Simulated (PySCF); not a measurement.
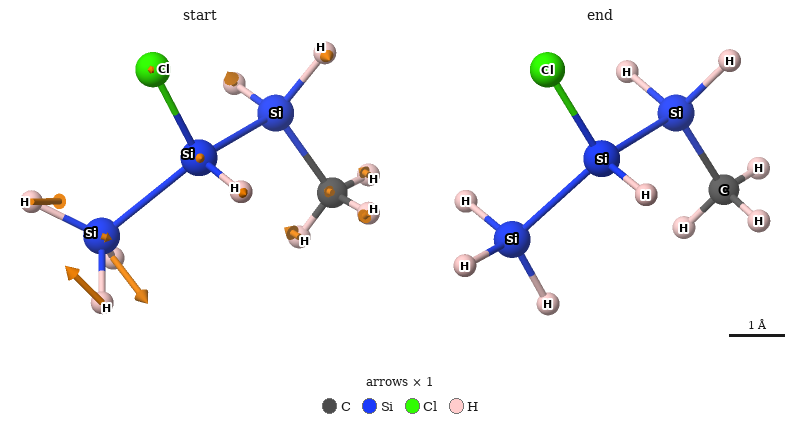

The structure of CH$_{9}$ClSi$_{3}$ before (left) and after (right) a relaxation, at one scale. The orange arrows give the displacements, at their true length.

A ball-and-stick model, seen at a tilt.

The start comes from GFN2-xTB. Its atoms were then displaced at random by about 0.01 Å.

Theory: PBE0-D3(BJ)/def2-SVP geometry optimisation, gas phase (PySCF). 

Summarise the run.

Answer. Over 17 geometry steps the energy falls by 0.288 eV. The atom that moves furthest after the best rigid fit is an H atom (1.29 Å). Largest moves by element: H 1.29 Å, C 0.24 Å, Si 0.20 Å, Cl 0.11 Å. Among the contacts that change: H–Si 1.432 → 1.495 Å, C–H 1.061 → 1.101 Å, H–Si 1.458 → 1.497 Å, Cl–Si 2.061 → 2.092 Å. Among the angles between lasting bonds that change: Si–Si–H 115.6° → 108.4°, Si–Si–Si 118.9° → 112.8°, Cl–Si–H 101.9° → 107.8°. Among other motions, groups turn about Si–Si by about 50°. Cost: 2.3 min on 1 thread of Arm Neoverse V2, with other jobs on the host.
